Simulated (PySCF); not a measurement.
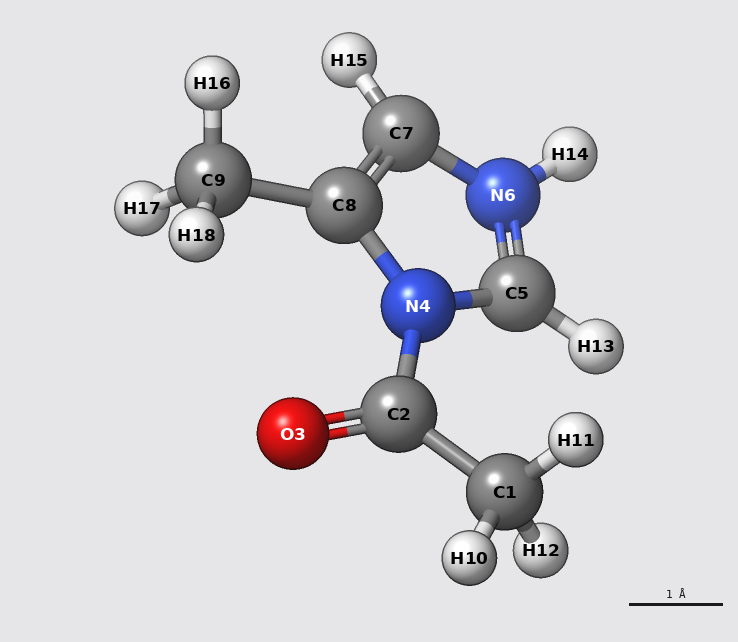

State: charge +1, singlet. Geometry: a frame of a GFN2-xTB molecular-dynamics simulation, not a minimum.

Give these bond angles: C1–C2–O3, C1–C2–N4, C2–C1–H12, O3–C2–N4, N4–C5–N6, N4–C5–H13, N4–C8–C9, N6–C5–H13, N6–C7–H15, C8–C9–H16, C8–C9–H17, C8–C9–H18.

```json
{"angle": "C1–C2–O3", "degrees": "124.6"}
{"angle": "C1–C2–N4", "degrees": "119.6"}
{"angle": "C2–C1–H12", "degrees": "113.2"}
{"angle": "O3–C2–N4", "degrees": "115.7"}
{"angle": "N4–C5–N6", "degrees": "110.0"}
{"angle": "N4–C5–H13", "degrees": "128.7"}
{"angle": "N4–C8–C9", "degrees": "129.6"}
{"angle": "N6–C5–H13", "degrees": "121.2"}
{"angle": "N6–C7–H15", "degrees": "130.2"}
{"angle": "C8–C9–H16", "degrees": "104.6"}
{"angle": "C8–C9–H17", "degrees": "109.5"}
{"angle": "C8–C9–H18", "degrees": "110.6"}
```

Timing: the PBE0/pcSseg-1 NMR shielding run behind this (18 atoms in its input) took 93 s of wall time on one thread (processor not recorded).
